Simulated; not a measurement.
## V2NOS MXene monolayer in a perpendicular field

Aim: how the V2NOS MXene monolayer screens a field along its normal, and what the field does to its bands. A positive field points along +c.

Main program and level: unnamed code; plane-wave DFT, PBE-D3(BJ), built-in PAW.

**1. The structure**

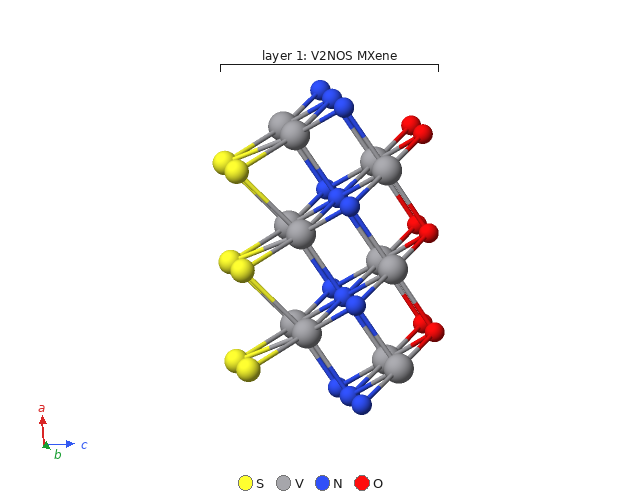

The cell as given, from the side, with the c axis across the page (sulfur yellow, vanadium grey, nitrogen blue, oxygen red). 3×2×1 cells are drawn. Some periodic images of atoms are drawn too.

The cell holds 5 atoms: 1 S, 2 V, 1 N and 1 O. Cell: a = 2.941 Å, b = 2.941 Å, c = 41.380 Å, α = 90.0°, β = 90.0°, γ = 120.0°. Vacuum lies along c.

Coordinates:

```cif
data_structure
_symmetry_space_group_name_H-M 'P 1'
_symmetry_Int_Tables_number 1
_cell_length_a 2.9407
_cell_length_b 2.9407
_cell_length_c 41.3805
_cell_angle_alpha 90.000
_cell_angle_beta 90.000
_cell_angle_gamma 120.000
_cell_volume 309.89
loop_
_atom_site_label
_atom_site_type_symbol
_atom_site_fract_x
_atom_site_fract_y
_atom_site_fract_z
_atom_site_occupancy
S1 S 0.33333 0.66667 0.43740 1
V2 V 0.66667 0.33333 0.47932 1
N3 N 0.00000 0.00000 0.50736 1
V4 V 0.33333 0.66667 0.53540 1
O5 O 0.66667 0.33333 0.56260 1
```

**2. Relaxation**

The starting cell is a guess, so the in-plane lattice and the atoms are relaxed first, with the slab cut off from its images along the normal.

Contents of input.yaml:

```yaml
crystal:
  lattice:
    - [2.940652, 0.0, 0.0]
    - [-1.470326, 2.5466793357, 0.0]
    - [0.0, 0.0, 41.3804840646]
  atoms:
    - { symbol: S, position: [0.3333333333, 0.6666666667, 0.4374042597] }
    - { symbol: V, position: [0.6666666667, 0.3333333333, 0.4793157003], spin: 2.0 }
    - { symbol: "N", position: [0.0, 0.0, 0.5073555592] }
    - { symbol: V, position: [0.3333333333, 0.6666666667, 0.535395418], spin: 2.0 }
    - { symbol: O, position: [0.6666666667, 0.3333333333, 0.5625957403] }
  periodic: [true, true, false]
magnetization:
  spin_polarized: true
kpoints:
  mp_grid: { grid: [12, 12, 1] }
hamiltonian:
  xc: pbe
  dispersion: d3bj
scf:
  occupations: { method: fermi_dirac, width: 0.05 }
  convergence: { dr2_threshold: 1.0e-09 }
relax:
  f_tol: 0.004
  max_steps: 90
  cell: {}
output:
  write_potential: true
  write_density: true
  volumetric_format: npy
```

Launch:

```bash
> dft run input.yaml --threads 2 --pin off --max-ram 3072MiB --backend cpu --events-out ev --progress --plain --runs-dir out
```

Numbers of over 12 decimals in the logs are rounded to 6 here.

The program printed:

```text
Warning: relax.cell: scf.convergence.dr2_threshold = 1e-9 eV is looser than the 2.16969537698e-10 eV advised for a relaxation that steers and ends on the stress (1e-10 eV for each atom of the cell: 5, times the square of relax.cell.stress_2d_tol = 0.05 N/m over 15.2 Å (the atoms' height at the walk's start and 5 Å past either face), 3.294e-2 GPa, over a crystal's default 0.05). What an SCF threshold leaves in a stress goes as its square root, and in the free energy as the threshold itself, and one threshold admits the most on a small cell: [figures from the program's tests cut] Set scf.convergence.dr2_threshold to 2.16969537698e-10 eV or tighter. [rest of the remark cut]
Engine: dft, x86_64-unknown-linux-gnu
Pseudopotentials: kind: paw
Pseudopotential: S, paw, valence charge 6, recommended cutoff 420 eV (normal), S.paw
Pseudopotential: V, paw, valence charge 13, recommended cutoff 420 eV (normal), V.paw
Pseudopotential: N, paw, valence charge 5, recommended cutoff 420 eV (normal), N.paw
Pseudopotential: O, paw, valence charge 6, recommended cutoff 420 eV (normal), O.paw
Functional definition: PBE
  parameter kappa = 0.804
  parameter beta = 0.066725
  exchange = pbe_x(kappa = kappa, mu = beta*pi^2/3)
  correlation = pbe_c(beta = beta)
Crystal: 5 atoms, lattice volume = 309.894 Å³
Basis set: ecut = 420 eV, 5995 PW (Γ), exchange–correlation on 40×40×576 points (8 copies of the dense FFT grid, shifted against one another)
Bands: 29, of which v1, the nominal top of the filled ones, is band 22 counted from 1 (21 counted from 0)
Symmetry: 6 space group operations
Space group: P3m1 (ITA 156), of the structure as read, at distance tolerance 6.8e-5 Å
Magnetic group: BNS 156.49 (UNI 1279), of the structure as read, at distance tolerance 6.8e-5 Å
k-points: 19 of 144 (time reversal used)
Non-local potential: S, projectors of the file, l = 0: 2, l = 1: 2, l = 2: 2
Non-local potential: V, projectors of the file, l = 0: 3, l = 1: 2, l = 2: 3, l = 3: 1
Non-local potential: N, projectors of the file, l = 0: 2, l = 1: 2, l = 2: 1
Non-local potential: O, projectors of the file, l = 0: 2, l = 1: 2, l = 2: 1
PAW form: soft (Blöchl's): semilocal exchange-correlation on the pseudo side does not see the compensation charge
PAW one-centre angular grid: S, 110 points (default); XC on 64 Gauss nodes
PAW one-centre angular grid: V, 590 points (default); XC on 64 Gauss nodes
PAW one-centre angular grid: N, 110 points (default); XC on 64 Gauss nodes
PAW one-centre angular grid: O, 110 points (default); XC on 64 Gauss nodes
Initial density: superposition of atomic densities (neutral atoms: chi_scale 0, normalization atom)
Starting moments: Σ|m| = 4 μB on 2 of 5 sites
Initial wavefunctions: pseudopotential atomic-orbital guess
Functional: x = pbe(κ = 0.804, μ = 0.219515), c = pbe(β = 0.066725)
SCF iter   1: F=—  HF=-7687.612862 eV  |F-HF|=—  |Δ(HF+E_count)|=         —  Δρ=4.60e-2 (↑4.60e-2 ↓3.12e-2)  dr2=2.43e1  dr2_m=9.32e-1  M=2.199 μB ∫|m|=2.634 μB  β_m=0.30  ethr=3.10e-3  ⟨swp⟩=17.3  Hψ=9049  notcnv=0
Mixer restart at iter 1: flushing history
preconditioner: auto → LDOS  [metal: Δε(μ)=0.016 eV  Ē_g=10.029 eV  σ=0.050 eV  W_gap=0.08  n_scr=24 (ndim 8)  ℏωp=11.0 eV  f_vac=0.787  D(μ)=3.84/eV (n_scr^D=18)]
spin=Collinear: LDOS preconditioning applied to the charge; magnetization (m = ρ↑ − ρ↓) channel mixes plain (no charge-response kernel on spin).
SCF iter   2: F=—  HF=-7684.781082 eV  |F-HF|=—  |Δ(HF+E_count)|=    2.83e0  Δρ=3.11e-2 (↑3.11e-2 ↓1.96e-2)  dr2=9.95e0  dr2_m=5.42e-1  M=1.989 μB ∫|m|=2.514 μB  β_m=0.55  ethr=3.10e-3  ⟨swp⟩=3.0  Hψ=2390  notcnv=0  defer=33
SCF iter   3: F=—  HF=-7683.200936 eV  |F-HF|=—  |Δ(HF+E_count)|=    1.58e0  Δρ=7.25e-3 (↑6.33e-3 ↓7.25e-3)  dr2=2.02e-1  dr2_m=9.81e-2  M=1.425 μB ∫|m|=2.066 μB  β_m=0.61  ethr=3.10e-3  ⟨swp⟩=3.8  Hψ=3121  notcnv=0  defer=35
SCF iter   4: F=—  HF=-7683.711410 eV  |F-HF|=—  |Δ(HF+E_count)|=         —  Δρ=1.78e-2 (↑1.78e-2 ↓1.59e-2)  dr2=3.21e-2  dr2_m=8.02e-1  M=0.416 μB ∫|m|=0.674 μB  β_m=1.00  ethr=4.71e-4  ⟨swp⟩=3.7  Hψ=2694  notcnv=0  defer=32  κ⁻¹=4.3e-3(r=2)
SCF iter   5: F=—  HF=-7683.507860 eV  |F-HF|=—  |Δ(HF+E_count)|=   2.04e-1  Δρ=2.45e-3 (↑2.45e-3 ↓2.20e-3)  dr2=6.43e-3  dr2_m=1.47e-2  M=0.303 μB ∫|m|=0.465 μB  β_m=0.61  ethr=1.16e-4  ⟨swp⟩=4.2  Hψ=3096  notcnv=0  defer=32
SCF iter   6: F=—  HF=-7683.508692 eV  |F-HF|=—  |Δ(HF+E_count)|=   8.32e-4  Δρ=1.56e-3 (↑1.56e-3 ↓1.42e-3)  dr2=9.01e-4  dr2_m=6.27e-3  M=0.265 μB ∫|m|=0.439 μB  β_m=0.81  ethr=1.50e-5  ⟨swp⟩=4.0  Hψ=2553  notcnv=0  defer=6
SCF iter   7: F=—  HF=-7683.510008 eV  |F-HF|=—  |Δ(HF+E_count)|=   1.32e-3  Δρ=4.89e-4 (↑3.70e-4 ↓4.89e-4)  dr2=1.35e-3  dr2_m=2.15e-4  M=0.214 μB ∫|m|=0.413 μB  β_m=0.73  ethr=2.09e-6  ⟨swp⟩=3.8  Hψ=2837  notcnv=0  defer=6
SCF iter   8: F=—  HF=-7683.509596 eV  |F-HF|=—  |Δ(HF+E_count)|=   4.13e-4  Δρ=2.67e-4 (↑2.67e-4 ↓2.45e-4)  dr2=4.07e-5  dr2_m=1.81e-4  M=0.200 μB ∫|m|=0.397 μB  β_m=0.87  ethr=2.09e-6  ⟨swp⟩=3.1  Hψ=2378  notcnv=0  defer=4
SCF iter   9: F=—  HF=-7683.509625 eV  |F-HF|=—  |Δ(HF+E_count)|=   2.87e-5  Δρ=2.02e-4 (↑1.73e-4 ↓2.02e-4)  dr2=3.56e-5  dr2_m=9.39e-5  M=0.193 μB ∫|m|=0.378 μB  β_m=0.93  ethr=9.48e-8  ⟨swp⟩=3.4  Hψ=2601  notcnv=0  defer=4
SCF iter  10: F=—  HF=-7683.509663 eV  |F-HF|=—  |Δ(HF+E_count)|=   3.80e-5  Δρ=9.85e-5 (↑9.85e-5 ↓8.16e-5)  dr2=3.57e-5  dr2_m=1.86e-5  M=0.178 μB ∫|m|=0.342 μB  β_m=0.97  ethr=8.28e-8  ⟨swp⟩=3.3  Hψ=2447  notcnv=0  defer=4
SCF iter  11: F=—  HF=-7683.509673 eV  |F-HF|=—  |Δ(HF+E_count)|=   1.04e-5  Δρ=5.81e-5 (↑5.81e-5 ↓3.94e-5)  dr2=1.53e-5  dr2_m=3.77e-6  M=0.167 μB ∫|m|=0.315 μB  β_m=0.83  ethr=8.28e-8  ⟨swp⟩=3.1  Hψ=2437  notcnv=0  defer=4
SCF iter  12: F=—  HF=-7683.509672 eV  |F-HF|=—  |Δ(HF+E_count)|=   1.08e-6  Δρ=1.73e-5 (↑1.32e-5 ↓1.73e-5)  dr2=6.28e-7  dr2_m=5.83e-7  M=0.162 μB ∫|m|=0.306 μB  β_m=0.89  ethr=3.57e-8  ⟨swp⟩=3.0  Hψ=2354  notcnv=0  defer=4
SCF iter  13: F=—  HF=-7683.509672 eV  |F-HF|=—  |Δ(HF+E_count)|=   5.23e-7  Δρ=8.47e-6 (↑8.47e-6 ↓7.20e-6)  dr2=4.40e-8  dr2_m=1.64e-7  M=0.160 μB ∫|m|=0.301 μB  β_m=0.94  ethr=1.46e-9  ⟨swp⟩=3.5  Hψ=2753  notcnv=0  defer=4
SCF iter  14: F=—  HF=-7683.509673 eV  |F-HF|=—  |Δ(HF+E_count)|=   2.87e-7  Δρ=1.66e-6 (↑1.44e-6 ↓1.66e-6)  dr2=9.49e-9  dr2_m=4.91e-9  M=0.159 μB ∫|m|=0.298 μB  β_m=0.97  ethr=1.02e-10  ⟨swp⟩=4.3  Hψ=2990  notcnv=0  defer=4
[...]
relax step   4: F+E_penalty+E_count = -7683.85205383 eV  Δ(F+E_penalty+E_count) = -1.781e-3 eV  max|allowed force component| = 6.092e-2 eV/Å  Δτ_max = 0.0082 Å  P = +0.090 N/m  Ω = 311.930 Å³  energy of the carried Pulay correction = -9.855e-4 eV  fix = [c, alpha, beta]  reactions: c +0.000 N/m  (12 SCF iters, accepted)
[...]
relax step   5: F+E_penalty+E_count = -7683.85210369 eV  Δ(F+E_penalty+E_count) = -4.986e-5 eV  max|allowed force component| = 2.713e-2 eV/Å  Δτ_max = 0.0017 Å  P = +0.029 N/m  Ω = 312.102 Å³  energy of the carried Pulay correction = -1.069e-3 eV  fix = [c, alpha, beta]  reactions: c +0.000 N/m  (10 SCF iters, accepted)
[...]
relax step   6: F+E_penalty+E_count = -7683.85211773 eV  Δ(F+E_penalty+E_count) = -1.405e-5 eV  max|allowed force component| = 1.145e-2 eV/Å  Δτ_max = 0.0016 Å  P = -0.011 N/m  Ω = 312.126 Å³  energy of the carried Pulay correction = -1.080e-3 eV  fix = [c, alpha, beta]  reactions: c -0.000 N/m  (7 SCF iters, accepted)
[...]
relax step   7: F+E_penalty+E_count = -7683.85212062 eV  Δ(F+E_penalty+E_count) = -2.885e-6 eV  max|allowed force component| = 1.737e-4 eV/Å  Δτ_max = 0.0005 Å  P = -0.001 N/m  Ω = 312.130 Å³  energy of the carried Pulay correction = -1.082e-3 eV  fix = [c, alpha, beta]  reactions: c -0.000 N/m  (6 SCF iters, accepted)
Initial wavefunctions: pseudopotential atomic-orbital guess (no wavefunctions were taken with the density)
iter 1 solved again at ethr=1.11e-7 eV; its pass at ethr=3.10e-3 eV (dr2=4.78e-5 eV) is discarded
SCF iter   1: F=—  HF=-7683.852721 eV  |F-HF|=—  |Δ(HF+E_count)|=         —  Δρ=1.49e-5 (↑1.49e-5 ↓1.49e-5)  dr2=5.74e-7  dr2_m=1.17e-11  M=-0.000 μB ∫|m|=0.000 μB  β_m=0.65  ethr=1.11e-7  ⟨swp⟩=6.8  Hψ=15098  notcnv=0
spin=Collinear: LDOS preconditioning applied to the charge; magnetization (m = ρ↑ − ρ↓) channel mixes plain (no charge-response kernel on spin).
SCF iter   2: F=—  HF=-7683.853130 eV  |F-HF|=—  |Δ(HF+E_count)|=   4.10e-4  Δρ=5.46e-6 (↑5.46e-6 ↓5.44e-6)  dr2=9.87e-8  dr2_m=6.65e-12  M=-0.000 μB ∫|m|=0.000 μB  β_m=0.55  ethr=1.33e-9  ⟨swp⟩=3.2  Hψ=2555  notcnv=0
SCF iter   3: F=—  HF=-7683.853201 eV  |F-HF|=—  |Δ(HF+E_count)|=   7.07e-5  Δρ=1.79e-6 (↑1.79e-6 ↓1.76e-6)  dr2=9.88e-9  dr2_m=1.00e-11  M=-0.000 μB ∫|m|=0.000 μB  β_m=0.65  ethr=2.30e-10  ⟨swp⟩=3.8  Hψ=2113  notcnv=0
SCF iter   4: F=—  HF=-7683.853220 eV  |F-HF|=—  |Δ(HF+E_count)|=   1.88e-5  Δρ=1.94e-7 (↑1.94e-7 ↓1.73e-7)  dr2=1.80e-10  dr2_m=8.19e-12  M=-0.000 μB ∫|m|=0.000 μB  β_m=0.69  ethr=2.30e-11  ⟨swp⟩=3.9  Hψ=2554  notcnv=0
SCF iter   5: F=-7683.853220 eV  HF=-7683.853220 eV  |F-HF|=2.64e-8  |Δ(HF+E_count)|=   6.26e-8  Δρ=7.61e-8 (↑6.29e-8 ↓7.61e-8)  dr2=1.19e-10  dr2_m=1.57e-12  M=-0.000 μB ∫|m|=0.000 μB  ethr=1.00e-12  ⟨swp⟩=12.4  Hψ=8992  notcnv=0
the starting moments were not kept: the SCF closed with an absolute magnetisation of 4.0e-5 μB, where they sum to 4 μB in size (2 sites). That is at most 0.1 of that sum. Measured as dr2_m measures the in/out step, that magnetisation stands 8.3e-10 eV from none, at or under the dr2_threshold of 1.0e-9 eV: it is no larger than a step whose dr2_m would equal this threshold.
SCF 8 converged in 5 iterations: F = -7683.853220 eV  dr2 = 1.19e-10
relax step   8: F+E_penalty+E_count = -7683.85321993 eV  Δ(F+E_penalty+E_count) = -1.099e-3 eV  max|allowed force component| = 1.956e-4 eV/Å  Δτ_max = 0.0000 Å  P = +0.030 N/m  Ω = 312.130 Å³  fix = [c, alpha, beta]  reactions: c +0.000 N/m  stress off target by 2.99e-2 N/m on what of the cell is left free  SCF on the basis re-selected at this cell (its energy is not comparable with the rows above)  (5 SCF iters)
basis re-selected at this cell: Δ(F+E_penalty+E_count) = -1.099e-3 eV, ΔP = +0.031 N/m vs the last step (what re-selecting the basis moved, of the pressure what is left beyond the Pulay correction that the steps carried, after the strain that the cell walked since its last selection, with what the two solves' SCF thresholds leave and, on support functions, any second-order correction that the steps lacked; it is no m [...]
WARN: The output density's exchange-correlation potential varies sharply where the density is thin. Do not read a vacuum level from v_tot or v_xc, or from such a field of the output density. On a cell that repeats whose density bears no net charge and no dipole along the vacuum's axis use v_es (v_loc + v_h of the components); under efield.dipole_correction with no amplitude use v_es + v_field, which holds any externa [...]
SCF converged after 5 iterations
Magnetization: -0.0000 μB (21.5000 up, 21.5000 down)
Absolute magnetization: 0.0000 μB (∫|ρ↑−ρ↓|, with the PAW one-centre terms)
Spin contamination: 0.0000 ħ² per cell (⟨S²⟩ above its minimum at these occupations)
Per-site moments (μB) at R_I (Å): [(-1.1010005508401133e-6, 0.965816), (5.666335857698541e-6, 0.833601), (5.484852232068119e-7, 0.833601), (-2.3183264732333977e-5, 0.810250), (1.036642268228466e-7, 0.810250)]
Free energy (F): -7683.853220 eV
Harris-Foulkes:  -7683.853220 eV  (|F-HF|=2.64e-8)
Internal energy: -7683.829889 eV  (E = F + TS)
E sigma→0 (E₀):  -7683.841554 eV
Entropy (-TS):   -0.023331 eV (-4.666 meV/atom)
Fermi energy:    -5.772204 eV
--- Per-component energies (eV) ---
  E_band       = -1164.615117
  E_kinetic    = 1089.655234
  E_local      = -191203.814638  (includes V_loc(G=0)·N_el)
  E_nonlocal   = 26.451745
  E_hartree    = 94982.963164
  E_xc         = -494.147418
  E_vxc        = -591.902733  (∫ρ·V_xc dr)
  E_paw        = -3108.412648  (= ΣΔE_a)
  E_vpaw       = -450.935981  (= ΣTr[D̂ρ^β])
  E_aug_tail   = 0.003128  (compensation charges beyond the density's cutoff)
  E_ewald      = 91024.992494
  E_disp       = -1.520949  (pairwise vdW)
  E_smearing   = -0.023331  (= −TS)
  E_closure    = 0.000000  (closes the sum)
  Σ components = -7683.853220   (vs F -7683.853220, Δ=0.00e0)
--- Forces (eV/Å), atoms counted from 1 ---
  atom   1  S      0.00000000     0.00000000     0.00005489
  atom   2  V      0.00000000    -0.00000000     0.00019504
  atom   3  N      0.00000000     0.00000000    -0.00003091
  atom   4  V      0.00000000    -0.00000000    -0.00011858
  atom   5  O      0.00000000    -0.00000000    -0.00010314
  max |Σ_I F_I| component: 2.69e-6 eV/Å
--- 2D stress c σ (N/m, compression-positive) ---
        0.029871       0.000000      -0.000000
        0.000000       0.029871       0.000000
       -0.000000       0.000000       0.000000
  P = ½ c Tr σ = 0.0299 N/m
--- Band table (eV; the first three rows and the last of 38) ---
  k-point 0 ↑: bands = [... 18 lower, -6.8615, -6.8615, -6.1313, -6.0423, -6.0423, -5.4398, -5.4398, -4.6137, ... 3 higher]
  k-point 1 ↑: bands = [... 18 lower, -7.2531, -7.0558, -6.4961, -5.8427, -5.7024, -5.3635, -5.3295, -4.5080, ... 3 higher]
  k-point 2 ↑: bands = [... 18 lower, -7.8520, -7.2542, -6.8911, -5.8085, -5.4516, -5.2397, -4.9436, -4.3316, ... 3 higher]
  k-point 18 ↓: bands = [... 18 lower, -9.6086, -9.2320, -5.9531, -5.8188, -5.3404, -4.8871, -4.5291, -4.4341, ... 3 higher]
  the weakly bound empty levels are not read free of the cell's end (no_gap_told)
--- Relaxed structure (7 steps of the walk, 7 accepted, 1 SCFs on fresh bases) ---
  F+E_penalty+E_count = -7683.85321993 eV   max|allowed force component| = 1.956e-4 eV/Å   (the final SCF, on the basis selected at the relaxed cell)
  cell:  # Å, volume = 312.1303 Å³
    - [2.951242, 3.9191461184632916e-19, 0]
    - [-1.475621, 2.555851, 0]
    - [0, 0, 41.3804840646]
  atoms:
    - { symbol: S, position: [0.333333, 0.666667, 0.441988] }
    - { symbol: V, position: [0.666667, 0.333333, 0.480795] }
    - { symbol: N, position: [-4.743007979305761e-19, 0, 0.507052] }
    - { symbol: V, position: [0.333333, 0.666667, 0.534308] }
    - { symbol: O, position: [0.666667, 0.333333, 0.557924] }
```

The job ended after 1.8 min (2 threads of Intel Xeon Platinum 8559C (Emerald Rapids), shared host; peak memory 0.73 GiB).

The steps of the relaxation:

```csv
step,energy less that of the first step (eV),largest force component (eV/Å),volume (Å³)
1,0.0000,2.1995,309.89
2,-0.3196,0.5269,317.52
3,-0.3406,0.1904,313.08
4,-0.3424,0.0609,311.93
5,-0.3424,0.0271,312.10
6,-0.3424,0.0115,312.13
7,-0.3424,0.0002,312.13
8*,-0.3435,0.0002,312.13
```

Relaxation steps marked * repeat the geometry before them on a plane-wave basis chosen anew for their cell, so energy and pressure can jump there.

Forces are held to the 6 operations that the run works with; a distortion that breaks them can't arise in this run.

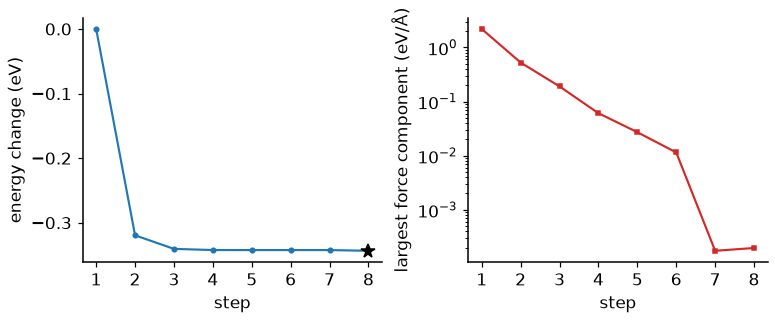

Energy and largest force along the relaxation. Stars mark steps on a basis chosen anew.

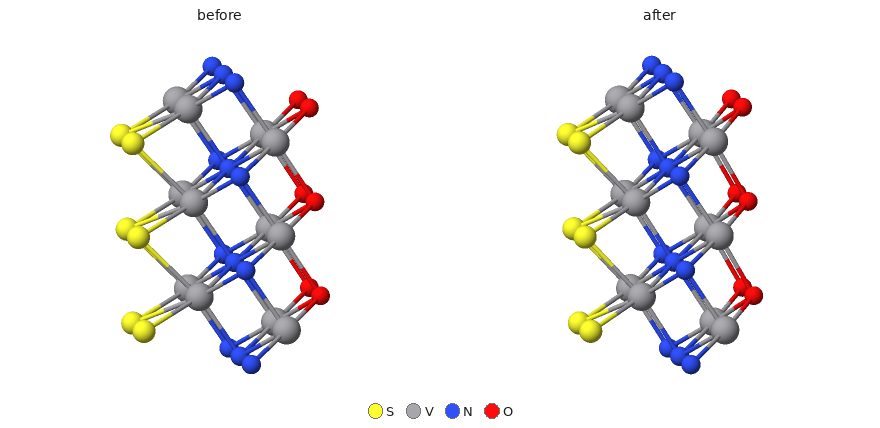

The structure before and after the relaxation, drawn at the same scale.

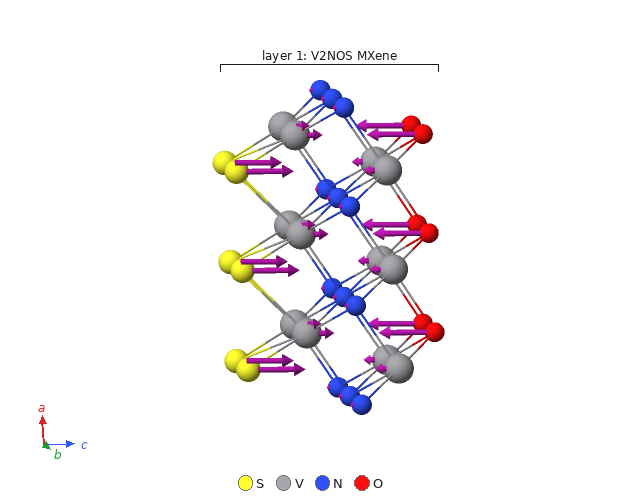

Displacements in the relaxation, exaggerated, measured against the changing cell; the longest in the cell stands for 0.19 Å. 3×2×1 cells are drawn. Some periodic images of atoms are drawn too.

```csv
cell as run,before,after,change
a (Å),2.941,2.951,+0.4 %
b (Å),2.941,2.951,+0.4 %
```

The atoms that moved most (Å, along periodic axes as changes of fractional coordinates times the final cell, across vacuum about the mean position):

```csv
atom,dx,dy,dz,length
O5,0.000,0.000,-0.193,0.193
S1,0.000,0.000,0.190,0.190
V2,0.000,0.000,0.061,0.061
V4,0.000,0.000,-0.045,0.045
N3,0.000,0.000,-0.013,0.013
```

Final coordinates:

```xyz
5
Lattice="2.9512 0.0000 0.0000 -1.4756 2.5559 0.0000 0.0000 0.0000 41.3805" Properties=species:S:1:pos:R:3
S     0.0000    1.7039   18.2897
V     1.4756    0.8520   19.8955
N     0.0000    0.0000   20.9821
V     0.0000    1.7039   22.1099
O     1.4756    0.8520   23.0872
```

This step gave:

```
energy at zero smearing : -7683.8416 eV
```

The lattice constant a goes from 2.941 to 2.951 Å.

(Part 1 of 2 ends here.)

[Logs are printed without paths, hosts, clocks, repeated set-up lines and the standing remarks that a program may print on its own settings, such as how far it seeks lower states.]

[Hosts, paths, dates, database ids (printed as entryN), source tags and the programs' standing remarks are cut or masked in the printed files.]

[Maps of the electrostatic potential energy from the program leave out the sawtooth potential of an applied field or a dipole correction, so their vacuum need not be flat; planar profiles and work functions include it.]
